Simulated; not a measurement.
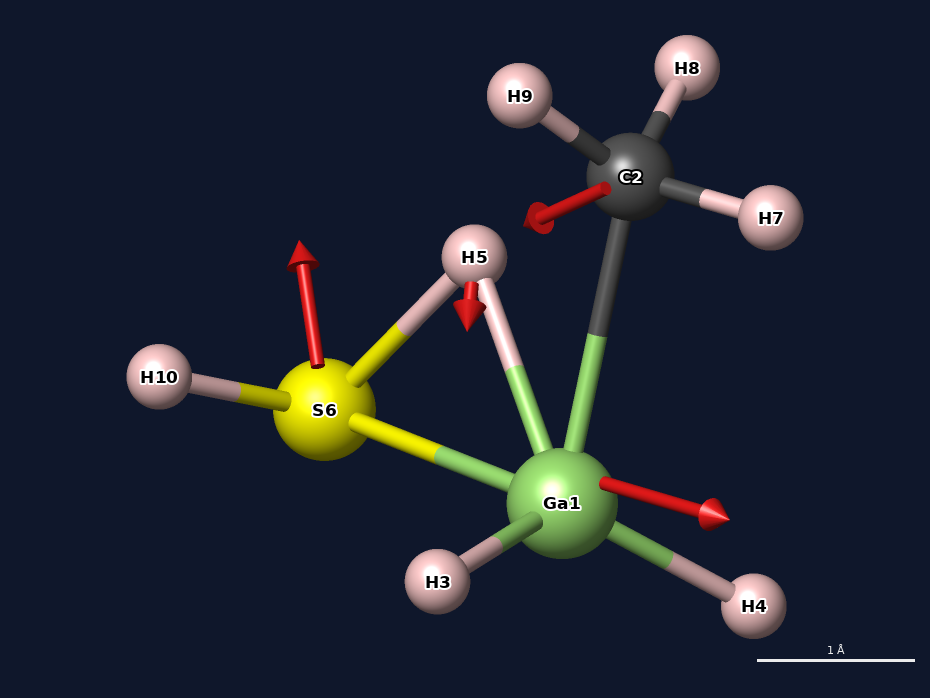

Arrows show the forces on the atoms, 2 Å of arrow for 1 eV/Å; forces under a tenth of the largest aren't drawn. Level of theory: PBE0-D4/def2-SVP.

Q: On which atom is the force largest, and how large is it?

A: On Ga1: 0.61 eV/Å.

Q: Which bond do the forces act along most?

A: Ga1–S6, now 2.395 Å: the forces push its atoms apart, so a first step downhill lengthens it.

List the force components in the frame of the picture (x right, y up, z towards the viewer), in eV/Å.

```tsv
atom	Fx	Fy	Fz
Ga1	0.40	−0.12	0.44
C2	−0.26	−0.12	−0.31
H3	−0.02	−0.01	−0.02
H4	−0.02	−0.01	−0.01
H5	−0.02	−0.15	0.07
S6	−0.06	0.40	−0.15
H7	−0.01	−0.02	−0.01
H8	−0.01	0.01	0.00
H9	−0.01	0.02	−0.01
H10	0.00	0.01	0.01
```

Timing: the PBE0-D4/def2-SVP run behind this (10 atoms in its input) took 49 s on 4 threads of Arm Neoverse V2. The host was shared with other jobs. The program was a development build.
